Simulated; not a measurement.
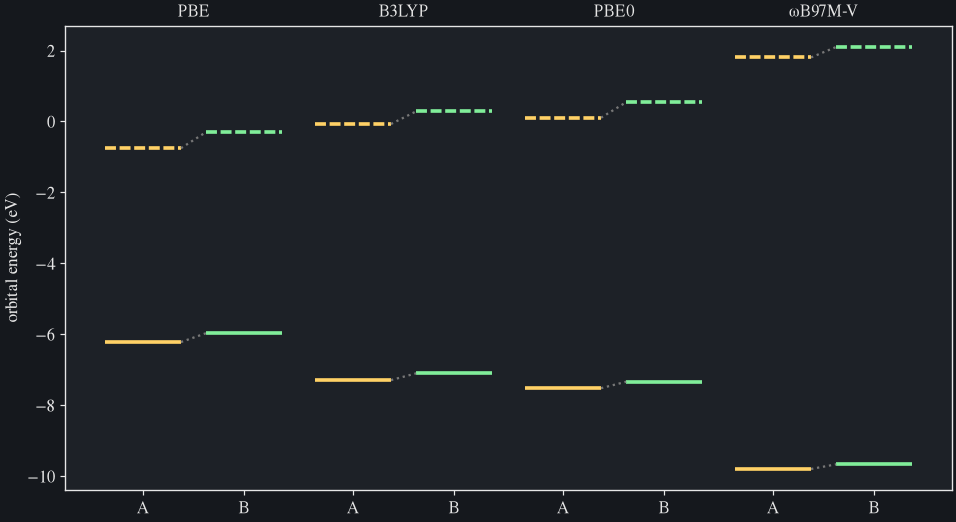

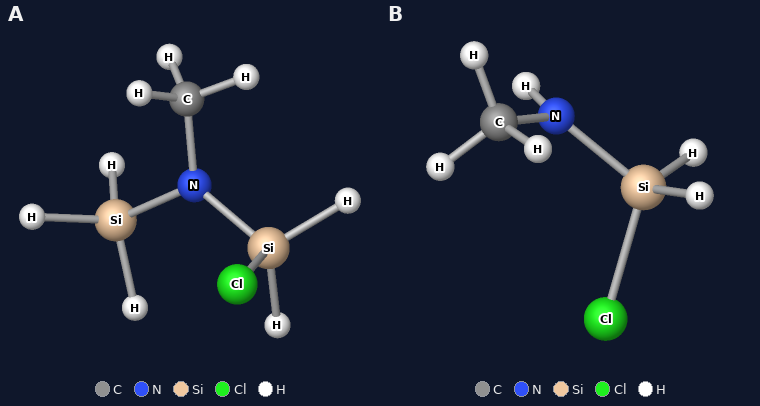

One change: A, CH₈ClNSi₂ (SMILES CN([SiH3])[SiH2]Cl), becomes B, CH₆ClNSi (SMILES CN[SiH2]Cl). SiH₃ on N is replaced by H. HOMO (solid) and LUMO (dashed) computed in def2-TZVPP at PBE0-D4/def2-TZVP geometries, both minima by their frequencies, gas phase. Empty levels above zero depend strongly on the basis.

### What does the change do to HOMO and LUMO?

PBE: the HOMO rises by 0.25 eV, the LUMO rises by 0.46 eV, and the separation goes from 5.47 to 5.67 eV. B3LYP: the HOMO rises by 0.19 eV, the LUMO rises by 0.36 eV, and the separation goes from 7.22 to 7.39 eV. PBE0: the HOMO rises by 0.18 eV, the LUMO rises by 0.44 eV, and the separation goes from 7.62 to 7.88 eV. ωB97M-V: the HOMO rises by 0.13 eV, the LUMO rises by 0.30 eV, and the separation goes from 11.60 to 11.77 eV.

### Do the functionals agree on the effect?

They agree on the direction for both levels; the HOMO shift lies between 0.13 and 0.25 eV and the LUMO shift between 0.30 and 0.46 eV, while the separations themselves differ by up to 6.1 eV between functionals.

Caveats: one conformer of each flexible molecule.
